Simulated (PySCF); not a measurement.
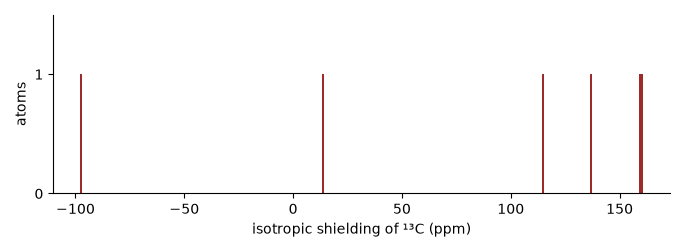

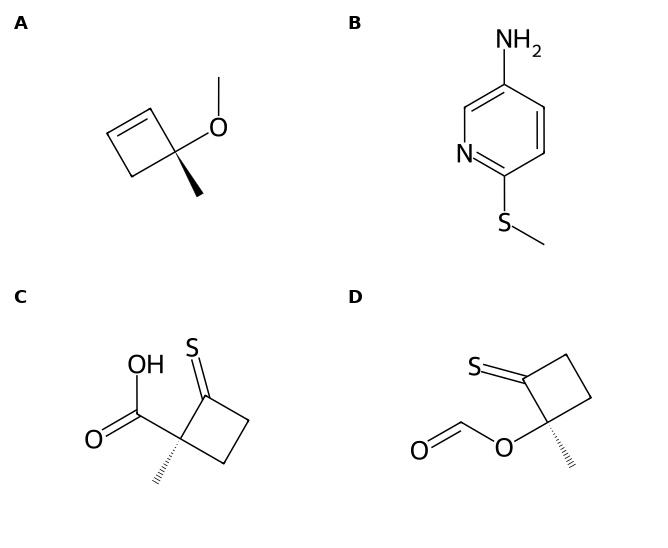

The sticks are computed shieldings of one of the molecules, for one fixed geometry (GFN2-xTB) with near-equal lines merged to their mean. Low shielding means a high chemical shift. Method: GIAO PBE0/pcSseg-1 NMR shielding, non-relativistic, gas phase (PySCF 2.14.0).

### Which molecule gives this pattern?

C, `C[C@@]1(C(=O)O)CCC1=S`. Its 6 C atoms give lines at −97.4, 13.6, 115.0, 136.6, 159.4, 160.1 ppm.

Cost: 4 timed runs behind this (PBE0/pcSseg-1 NMR shielding; inputs of 17 atoms) needed 16 to 67 s of wall time each, on one thread of various Arm Neoverse and Intel Xeon processors. The hosts were shared with other jobs.
